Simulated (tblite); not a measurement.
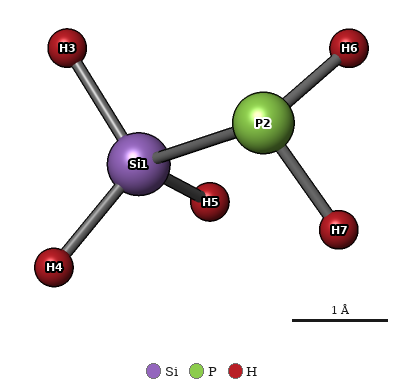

Figure 1. The structure as given in the input (ball-and-stick view, seen at a tilt; atoms are numbered from 1 in the order of the input).

**Geometry relaxation of SiPH5**

- system: SiPH5, SMILES [SiH3]P
- method: GFN1-xTB, R-SCC (tblite 0.8.0)

The geometry comes from this level: GFN2-xTB.

## Input file (job.py)
```python
"""GFN1-xTB geometry optimisation with ASE"""
import json
import numpy as np
from ase.io import read
from tblite.ase import TBLite
from ase.units import kcal, mol as mol_
from ase.units import Debye
from ase.optimize import LBFGS

mol = read("start.xyz")
start = mol.get_positions()

mol.calc = TBLite(method="GFN1-xTB", accuracy=0.1, verbosity=0)
opt = LBFGS(mol, trajectory="opt.traj", logfile="-")
done = opt.run(fmax=0.005, steps=500)
print("converged:", done, "after", opt.nsteps, "steps")
print(f"E: {mol.get_potential_energy() / (kcal / mol_):.6f} kcal/mol")
print(f"Dipole: {np.linalg.norm(mol.get_dipole_moment()) / Debye:.4f} D")
print("Charges:", np.round(mol.get_charges(), 4))
print("Final positions (angstrom):")
for a in mol:
    print(f"{a.symbol:<2} {a.x:12.6f} {a.y:12.6f} {a.z:12.6f}")
print(f"largest displacement {np.linalg.norm(mol.positions - start, axis=1).max():.4f} angstrom")
json.dump(dict(energy=mol.get_potential_energy(), forces=mol.get_forces().tolist(), dipole=mol.get_dipole_moment().tolist(), charges=mol.get_charges().tolist(),
               symbols=mol.get_chemical_symbols(), start=start.tolist(), final=mol.positions.tolist(), success=bool(done)), open("results.json", "w"))
```

## File start.xyz
```
7

Si    -0.640830    -0.361550    -0.395920
P      1.061310    -0.009120     1.007680
H     -1.825500    -0.602940     0.426340
H     -0.298920    -1.544330    -1.184630
H     -0.890510     0.768910    -1.293660
H      0.664680     1.260240     1.387120
H      1.929760     0.488790     0.053060
```

Launched with:
```bash
python job.py
```

## Log
```
Step     Time          Energy          fmax
LBFGS:    0 17:31:18     -195.668989        0.865258
LBFGS:    1 17:31:18     -195.685735        0.532413
LBFGS:    2 17:31:18     -195.700616        0.383872
LBFGS:    3 17:31:18     -195.706072        0.423362
LBFGS:    4 17:31:18     -195.718831        0.256929
LBFGS:    5 17:31:18     -195.720527        0.120971
LBFGS:    6 17:31:18     -195.721626        0.077983
LBFGS:    7 17:31:18     -195.722269        0.063733
LBFGS:    8 17:31:18     -195.722637        0.064894
LBFGS:    9 17:31:18     -195.722901        0.054698
LBFGS:   10 17:31:18     -195.723272        0.070021
LBFGS:   11 17:31:18     -195.723742        0.081990
LBFGS:   12 17:31:18     -195.724126        0.054328
LBFGS:   13 17:31:18     -195.724286        0.028620
LBFGS:   14 17:31:18     -195.724337        0.028431
LBFGS:   15 17:31:18     -195.724391        0.028502
LBFGS:   16 17:31:18     -195.724494        0.044232
LBFGS:   17 17:31:18     -195.724630        0.046901
LBFGS:   18 17:31:18     -195.724735        0.030173
LBFGS:   19 17:31:18     -195.724778        0.014478
LBFGS:   20 17:31:18     -195.724798        0.012820
LBFGS:   21 17:31:18     -195.724820        0.015340
LBFGS:   22 17:31:18     -195.724850        0.020207
LBFGS:   23 17:31:18     -195.724871        0.014851
LBFGS:   24 17:31:18     -195.724879        0.005945
LBFGS:   25 17:31:18     -195.724881        0.004146
converged: True after 25 steps
E: -4513.523021 kcal/mol
Dipole: 1.4239 D
Charges: [ 0.1841 -0.064  -0.0734 -0.0734 -0.073   0.0498  0.0498]
Final positions (angstrom):
Si    -0.599434    -0.335411    -0.372813
P      1.073260    -0.002478     1.016472
H     -1.823138    -0.616038     0.368264
H     -0.353998    -1.522205    -1.183180
H     -0.956962     0.712116    -1.323230
H      0.687176     1.275580     1.426758
H      1.973086     0.488436     0.067720
largest displacement 0.0923 angstrom
```

## Trajectory as extended XYZ (Å, eV, eV/Å), 26 frames, from step=0 to step=25
```
7
Properties=species:S:1:pos:R:3:forces:R:3 step=0 energy=-195.66899
Si   -0.6408   -0.3615   -0.3959    0.6735   0.2421   0.4862
P     1.0613   -0.0091    1.0077   -0.3556  -0.3570  -0.1296
H    -1.8255   -0.6029    0.4263    0.0031  -0.0427  -0.2777
H    -0.2989   -1.5443   -1.1846   -0.2589   0.1153  -0.0072
H    -0.8905    0.7689   -1.2937   -0.1714  -0.2577  -0.0103
H     0.6647    1.2602    1.3871   -0.1041   0.2519   0.1413
H     1.9298    0.4888    0.0531    0.2134   0.0480  -0.2028
7
Properties=species:S:1:pos:R:3:forces:R:3 step=1 energy=-195.68573
Si   -0.6312   -0.3581   -0.3890    0.4149   0.1648   0.2901
P     1.0562   -0.0142    1.0058   -0.1124  -0.1042  -0.0438
H    -1.8255   -0.6036    0.4224    0.0405  -0.0321  -0.2752
H    -0.3026   -1.5427   -1.1847   -0.2435   0.1384   0.0180
H    -0.8930    0.7652   -1.2938   -0.1511  -0.2524   0.0056
H     0.6632    1.2638    1.3891   -0.0661   0.1029   0.1039
H     1.9328    0.4895    0.0502    0.1178  -0.0174  -0.0987
7
Properties=species:S:1:pos:R:3:forces:R:3 step=2 energy=-195.70062
Si   -0.6133   -0.3511   -0.3764   -0.0389   0.0211  -0.0504
P     1.0506   -0.0195    1.0037    0.2821   0.2149   0.1470
H    -1.8240   -0.6049    0.4112    0.0790  -0.0163  -0.2367
H    -0.3125   -1.5372   -1.1841   -0.1944   0.1468   0.0454
H    -0.8992    0.7550   -1.2936   -0.1146  -0.2018   0.0100
H     0.6603    1.2686    1.3935   -0.0112  -0.0771   0.0509
H     1.9380    0.4890    0.0457   -0.0019  -0.0876   0.0338
7
Properties=species:S:1:pos:R:3:forces:R:3 step=3 energy=-195.70607
Si   -0.6080   -0.3485   -0.3730   -0.1013  -0.0133  -0.0885
P     1.0529   -0.0184    1.0052    0.3146   0.2252   0.1719
H    -1.8224   -0.6056    0.4041    0.0588  -0.0159  -0.1936
H    -0.3186   -1.5333   -1.1833   -0.1614   0.1150   0.0330
H    -0.9029    0.7487   -1.2935   -0.1039  -0.1483  -0.0114
H     0.6592    1.2693    1.3957    0.0040  -0.0838   0.0398
H     1.9398    0.4877    0.0447   -0.0107  -0.0788   0.0488
7
Properties=species:S:1:pos:R:3:forces:R:3 step=4 energy=-195.71883
Si   -0.5942   -0.3412   -0.3645   -0.0854  -0.0586  -0.0466
P     1.0676   -0.0100    1.0148    0.1971   0.0941   0.1353
H    -1.8167   -0.6082    0.3781   -0.0554  -0.0238  -0.0206
H    -0.3410   -1.5191   -1.1803   -0.0408  -0.0341  -0.0389
H    -0.9171    0.7268   -1.2941   -0.0711   0.0444  -0.0938
H     0.6560    1.2697    1.4036    0.0437  -0.0199   0.0173
H     1.9453    0.4821    0.0424    0.0120  -0.0020   0.0474
7
Properties=species:S:1:pos:R:3:forces:R:3 step=5 energy=-195.72053
Si   -0.5931   -0.3409   -0.3638   -0.0144  -0.0293   0.0030
P     1.0735   -0.0070    1.0187    0.0909   0.0175   0.0778
H    -1.8166   -0.6091    0.3731   -0.0789  -0.0258   0.0125
H    -0.3458   -1.5171   -1.1804   -0.0183  -0.0634  -0.0533
H    -0.9208    0.7236   -1.2957   -0.0575   0.0578  -0.0889
H     0.6562    1.2695    1.4053    0.0465   0.0179   0.0179
H     1.9466    0.4811    0.0428    0.0317   0.0253   0.0309
7
Properties=species:S:1:pos:R:3:forces:R:3 step=6 energy=-195.72163
Si   -0.5927   -0.3412   -0.3632    0.0298   0.0038   0.0253
P     1.0786   -0.0050    1.0224   -0.0019  -0.0332   0.0180
H    -1.8182   -0.6101    0.3705   -0.0718  -0.0226   0.0202
H    -0.3488   -1.5173   -1.1816   -0.0087  -0.0611  -0.0477
H    -0.9241    0.7229   -1.2984   -0.0376   0.0322  -0.0552
H     0.6572    1.2697    1.4066    0.0467   0.0404   0.0190
H     1.9480    0.4810    0.0436    0.0435   0.0404   0.0204
7
Properties=species:S:1:pos:R:3:forces:R:3 step=7 energy=-195.72227
Si   -0.5922   -0.3414   -0.3627    0.0265   0.0160   0.0153
P     1.0816   -0.0044    1.0250   -0.0461  -0.0383  -0.0216
H    -1.8206   -0.6112    0.3696   -0.0424  -0.0153   0.0099
H    -0.3506   -1.5188   -1.1833   -0.0078  -0.0359  -0.0274
H    -0.9267    0.7233   -1.3011   -0.0189  -0.0040  -0.0163
H     0.6589    1.2706    1.4077    0.0473   0.0380   0.0178
H     1.9495    0.4819    0.0447    0.0414   0.0395   0.0223
7
Properties=species:S:1:pos:R:3:forces:R:3 step=8 energy=-195.72264
Si   -0.5918   -0.3414   -0.3623   -0.0015   0.0089  -0.0067
P     1.0826   -0.0046    1.0261   -0.0500  -0.0156  -0.0383
H    -1.8228   -0.6120    0.3695   -0.0097  -0.0077  -0.0051
H    -0.3516   -1.5204   -1.1848   -0.0101  -0.0067  -0.0053
H    -0.9284    0.7237   -1.3030   -0.0072  -0.0291   0.0095
H     0.6609    1.2717    1.4086    0.0471   0.0211   0.0153
H     1.9512    0.4831    0.0458    0.0314   0.0291   0.0306
7
Properties=species:S:1:pos:R:3:forces:R:3 step=9 energy=-195.72290
Si   -0.5917   -0.3414   -0.3622   -0.0286  -0.0048  -0.0239
P     1.0823   -0.0050    1.0261   -0.0359   0.0108  -0.0398
H    -1.8245   -0.6127    0.3694    0.0135  -0.0023  -0.0158
H    -0.3524   -1.5217   -1.1859   -0.0117   0.0139   0.0104
H    -0.9297    0.7234   -1.3041   -0.0029  -0.0379   0.0188
H     0.6631    1.2729    1.4095    0.0447   0.0035   0.0132
H     1.9528    0.4845    0.0472    0.0208   0.0169   0.0372
7
Properties=species:S:1:pos:R:3:forces:R:3 step=10 energy=-195.72327
Si   -0.5921   -0.3414   -0.3626   -0.0545  -0.0222  -0.0379
P     1.0812   -0.0053    1.0253   -0.0121   0.0401  -0.0338
H    -1.8264   -0.6138    0.3688    0.0352   0.0027  -0.0238
H    -0.3538   -1.5230   -1.1871   -0.0114   0.0321   0.0254
H    -0.9316    0.7223   -1.3053   -0.0023  -0.0365   0.0187
H     0.6671    1.2745    1.4110    0.0369  -0.0166   0.0110
H     1.9555    0.4867    0.0499    0.0083   0.0004   0.0404
7
Properties=species:S:1:pos:R:3:forces:R:3 step=11 energy=-195.72374
Si   -0.5934   -0.3417   -0.3637   -0.0636  -0.0329  -0.0400
P     1.0795   -0.0049    1.0235    0.0111   0.0578  -0.0217
H    -1.8285   -0.6152    0.3672    0.0465   0.0056  -0.0231
H    -0.3562   -1.5241   -1.1884   -0.0069   0.0392   0.0339
H    -0.9345    0.7198   -1.3066   -0.0064  -0.0220   0.0067
H     0.6734    1.2764    1.4135    0.0212  -0.0311   0.0099
H     1.9596    0.4898    0.0544   -0.0020  -0.0165   0.0342
7
Properties=species:S:1:pos:R:3:forces:R:3 step=12 energy=-195.72413
Si   -0.5953   -0.3424   -0.3651   -0.0421  -0.0232  -0.0254
P     1.0781   -0.0037    1.0216    0.0166   0.0454  -0.0096
H    -1.8296   -0.6165    0.3652    0.0371   0.0039  -0.0102
H    -0.3588   -1.5244   -1.1889    0.0015   0.0266   0.0286
H    -0.9374    0.7168   -1.3078   -0.0133  -0.0013  -0.0117
H     0.6795    1.2778    1.4160    0.0029  -0.0279   0.0109
H     1.9635    0.4924    0.0590   -0.0027  -0.0237   0.0172
7
Properties=species:S:1:pos:R:3:forces:R:3 step=13 energy=-195.72429
Si   -0.5966   -0.3429   -0.3660   -0.0112  -0.0011  -0.0093
P     1.0776   -0.0025    1.0205    0.0047   0.0160  -0.0045
H    -1.8293   -0.6170    0.3640    0.0179  -0.0001   0.0041
H    -0.3599   -1.5240   -1.1886    0.0078   0.0071   0.0162
H    -0.9389    0.7154   -1.3084   -0.0172   0.0089  -0.0211
H     0.6819    1.2780    1.4173   -0.0065  -0.0122   0.0129
H     1.9651    0.4929    0.0611    0.0045  -0.0185   0.0018
7
Properties=species:S:1:pos:R:3:forces:R:3 step=14 energy=-195.72434
Si   -0.5970   -0.3430   -0.3663    0.0040   0.0133  -0.0035
P     1.0776   -0.0019    1.0202   -0.0050  -0.0022  -0.0036
H    -1.8287   -0.6170    0.3639    0.0068  -0.0021   0.0104
H    -0.3600   -1.5236   -1.1881    0.0099  -0.0030   0.0086
H    -0.9394    0.7153   -1.3088   -0.0174   0.0082  -0.0209
H     0.6820    1.2777    1.4177   -0.0079  -0.0018   0.0134
H     1.9654    0.4925    0.0614    0.0094  -0.0123  -0.0043
7
Properties=species:S:1:pos:R:3:forces:R:3 step=15 energy=-195.72439
Si   -0.5974   -0.3428   -0.3667    0.0139   0.0249  -0.0011
P     1.0776   -0.0015    1.0199   -0.0121  -0.0162  -0.0027
H    -1.8280   -0.6170    0.3640   -0.0014  -0.0031   0.0141
H    -0.3597   -1.5234   -1.1875    0.0109  -0.0096   0.0026
H    -0.9402    0.7154   -1.3095   -0.0165   0.0043  -0.0178
H     0.6819    1.2774    1.4183   -0.0072   0.0060   0.0126
H     1.9658    0.4919    0.0616    0.0124  -0.0063  -0.0077
7
Properties=species:S:1:pos:R:3:forces:R:3 step=16 energy=-195.72449
Si   -0.5979   -0.3420   -0.3677    0.0232   0.0377  -0.0002
P     1.0771   -0.0008    1.0190   -0.0190  -0.0322  -0.0003
H    -1.8268   -0.6173    0.3645   -0.0106  -0.0027   0.0171
H    -0.3591   -1.5232   -1.1862    0.0116  -0.0155  -0.0052
H    -0.9422    0.7156   -1.3116   -0.0141  -0.0040  -0.0106
H     0.6820    1.2769    1.4200   -0.0045   0.0142   0.0089
H     1.9670    0.4907    0.0620    0.0133   0.0025  -0.0097
7
Properties=species:S:1:pos:R:3:forces:R:3 step=17 energy=-195.72463
Si   -0.5987   -0.3402   -0.3694    0.0242   0.0402  -0.0010
P     1.0759   -0.0003    1.0176   -0.0189  -0.0388   0.0035
H    -1.8254   -0.6178    0.3655   -0.0143   0.0007   0.0157
H    -0.3581   -1.5232   -1.1846    0.0112  -0.0146  -0.0104
H    -0.9460    0.7157   -1.3151   -0.0108  -0.0130  -0.0022
H     0.6827    1.2766    1.4230    0.0004   0.0158   0.0015
H     1.9695    0.4893    0.0631    0.0083   0.0097  -0.0070
7
Properties=species:S:1:pos:R:3:forces:R:3 step=18 energy=-195.72474
Si   -0.5994   -0.3381   -0.3712    0.0140   0.0251  -0.0019
P     1.0746   -0.0002    1.0163   -0.0096  -0.0279   0.0065
H    -1.8245   -0.6184    0.3664   -0.0084   0.0061   0.0091
H    -0.3572   -1.5236   -1.1833    0.0094  -0.0048  -0.0093
H    -0.9499    0.7153   -1.3186   -0.0086  -0.0159   0.0018
H     0.6841    1.2766    1.4259    0.0050   0.0072  -0.0065
H     1.9723    0.4884    0.0645   -0.0017   0.0101   0.0003
7
Properties=species:S:1:pos:R:3:forces:R:3 step=19 energy=-195.72478
Si   -0.5995   -0.3370   -0.3720    0.0032   0.0066  -0.0012
P     1.0739   -0.0006    1.0159   -0.0004  -0.0120   0.0066
H    -1.8244   -0.6186    0.3669   -0.0001   0.0094   0.0032
H    -0.3569   -1.5239   -1.1831    0.0076   0.0045  -0.0047
H    -0.9517    0.7148   -1.3200   -0.0083  -0.0119  -0.0003
H     0.6851    1.2769    1.4270    0.0062  -0.0024  -0.0094
H     1.9735    0.4884    0.0653   -0.0083   0.0057   0.0056
7
Properties=species:S:1:pos:R:3:forces:R:3 step=20 energy=-195.72480
Si   -0.5994   -0.3366   -0.3721   -0.0024  -0.0050   0.0004
P     1.0737   -0.0010    1.0160    0.0039  -0.0019   0.0053
H    -1.8245   -0.6185    0.3670    0.0048   0.0103   0.0003
H    -0.3567   -1.5239   -1.1832    0.0065   0.0090  -0.0014
H    -0.9523    0.7144   -1.3203   -0.0084  -0.0070  -0.0032
H     0.6855    1.2769    1.4270    0.0057  -0.0073  -0.0088
H     1.9737    0.4886    0.0657   -0.0101   0.0019   0.0076
7
Properties=species:S:1:pos:R:3:forces:R:3 step=21 energy=-195.72482
Si   -0.5993   -0.3362   -0.3722   -0.0059  -0.0139   0.0025
P     1.0736   -0.0015    1.0162    0.0061   0.0063   0.0028
H    -1.8245   -0.6181    0.3672    0.0077   0.0100  -0.0017
H    -0.3564   -1.5237   -1.1834    0.0053   0.0112   0.0010
H    -0.9530    0.7138   -1.3206   -0.0079  -0.0018  -0.0059
H     0.6860    1.2768    1.4268    0.0042  -0.0100  -0.0065
H     1.9735    0.4889    0.0661   -0.0095  -0.0018   0.0078
7
Properties=species:S:1:pos:R:3:forces:R:3 step=22 energy=-195.72485
Si   -0.5992   -0.3357   -0.3724   -0.0068  -0.0185   0.0044
P     1.0735   -0.0022    1.0165    0.0058   0.0117  -0.0004
H    -1.8242   -0.6173    0.3675    0.0074   0.0080  -0.0024
H    -0.3556   -1.5232   -1.1835    0.0037   0.0103   0.0017
H    -0.9544    0.7130   -1.3214   -0.0058   0.0026  -0.0067
H     0.6866    1.2765    1.4265    0.0015  -0.0093  -0.0022
H     1.9732    0.4890    0.0668   -0.0058  -0.0048   0.0055
7
Properties=species:S:1:pos:R:3:forces:R:3 step=23 energy=-195.72487
Si   -0.5993   -0.3354   -0.3727   -0.0041  -0.0136   0.0042
P     1.0734   -0.0026    1.0166    0.0028   0.0096  -0.0023
H    -1.8236   -0.6165    0.3679    0.0030   0.0051  -0.0010
H    -0.3547   -1.5226   -1.1834    0.0025   0.0056  -0.0004
H    -0.9560    0.7123   -1.3225   -0.0027   0.0026  -0.0038
H     0.6871    1.2759    1.4264   -0.0010  -0.0044   0.0019
H     1.9730    0.4889    0.0674   -0.0006  -0.0048   0.0014
7
Properties=species:S:1:pos:R:3:forces:R:3 step=24 energy=-195.72488
Si   -0.5994   -0.3353   -0.3728   -0.0009  -0.0054   0.0023
P     1.0733   -0.0026    1.0166    0.0002   0.0041  -0.0019
H    -1.8232   -0.6161    0.3682   -0.0012   0.0032   0.0008
H    -0.3541   -1.5223   -1.1832    0.0021   0.0014  -0.0028
H    -0.9568    0.7121   -1.3231   -0.0007  -0.0005  -0.0002
H     0.6872    1.2756    1.4266   -0.0018   0.0000   0.0031
H     1.9730    0.4886    0.0677    0.0023  -0.0028  -0.0012
7
Properties=species:S:1:pos:R:3:forces:R:3 step=25 energy=-195.72488
Si   -0.5994   -0.3354   -0.3728    0.0002  -0.0011   0.0008
P     1.0733   -0.0025    1.0165   -0.0006   0.0010  -0.0009
H    -1.8231   -0.6160    0.3683   -0.0027   0.0025   0.0014
H    -0.3540   -1.5222   -1.1832    0.0021  -0.0001  -0.0036
H    -0.9570    0.7121   -1.3232   -0.0001  -0.0024   0.0014
H     0.6872    1.2756    1.4268   -0.0016   0.0016   0.0027
H     1.9731    0.4884    0.0677    0.0027  -0.0015  -0.0019
```

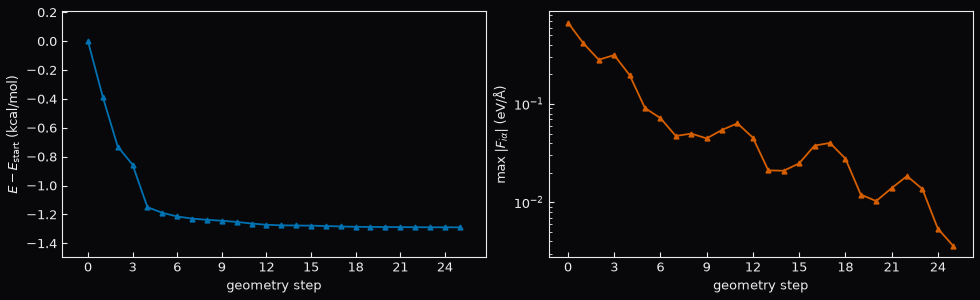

Figure 2. Progress of the relaxation, step by step (steps are counted from 0).

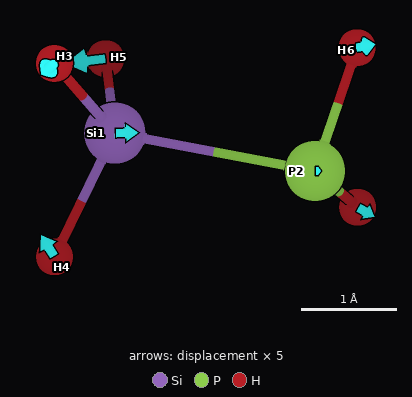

Figure 3. The starting structure with the displacements as teal arrows, magnified 5 times (ball-and-stick view, seen at a tilt). The two geometries are laid on each other by the best rigid fit. After 25 geometry steps the energy has fallen by 1.29 kcal/mol. Largest force component: 0.67 eV/Å at the start, 0.0036 eV/Å at the end. H5 moves most after the best rigid fit: 0.092 Å. Largest moves by element: H 0.092 Å, Si 0.054 Å, P 0.016 Å. Among the contacts that change: Si1–P2 2.234 → 2.200 Å, P2–H6 1.383 → 1.397 Å, Si1–H3 1.462 → 1.458 Å. Among the angles that change: P2–Si1–H5 113.1° → 119.3°, H3–Si1–H4 111.1° → 105.5°, H3–Si1–H5 109.5° → 105.3°. (Atoms are counted from 1 in the order of the input.)

## Summary

| quantity | value |
| --- | --- |
| outcome | converged |
| total energy | −7.192757 hartree |
| largest force | 0.004 eV/Å |
| dipole moment | 1.42 D |
| hardware | 1 thread of Arm Neoverse V1, 24 GiB of memory available, shared host |
| wall time | 0.81 s |
| peak memory | 0.094 GiB |
